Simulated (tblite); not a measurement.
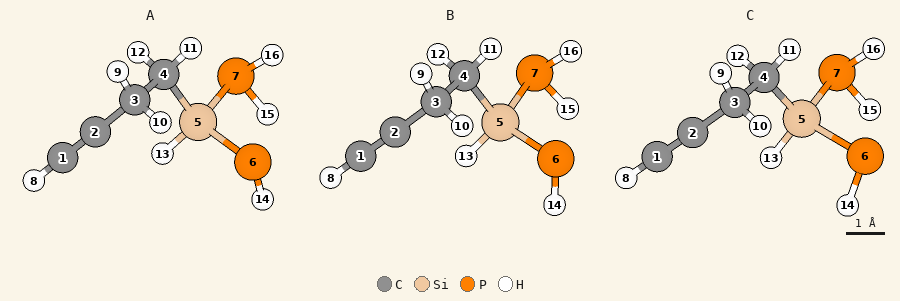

3 geometries from one relaxation of C₄H₉P₂Si (multiplicity 2), in shuffled order. A ball-and-stick model, seen at a tilt.

Level of theory: GFN2-xTB geometry optimisation, gas phase in tblite 0.8.0. 

Question: Order the frames from highest to lowest energy.

Answer: C, B, A. They are steps 0, 32, 83, at +0.204 eV, +0.016 eV relative to the last. Over 83 geometry steps the energy falls by 0.204 eV. H14 moves most after the best rigid fit: 0.58 Å. Largest moves by element: H 0.58 Å, P 0.45 Å, C 0.16 Å, Si 0.14 Å. Among the contacts that change: Si5–P7 2.217 → 2.275 Å, C4–Si5 1.864 → 1.907 Å, P7–H16 1.417 → 1.383 Å, P6–H14 1.425 → 1.391 Å. Bond angles that change, for instance: P6–Si5–H13 108.5° → 116.2°, P6–Si5–P7 105.7° → 112.5°, C3–C4–Si5 117.7° → 111.9°. Among other motions, groups turn about Si5–P6 by about 45°. The run took 0.7 s on 1 thread of Arm Neoverse V1, with other jobs on the host.
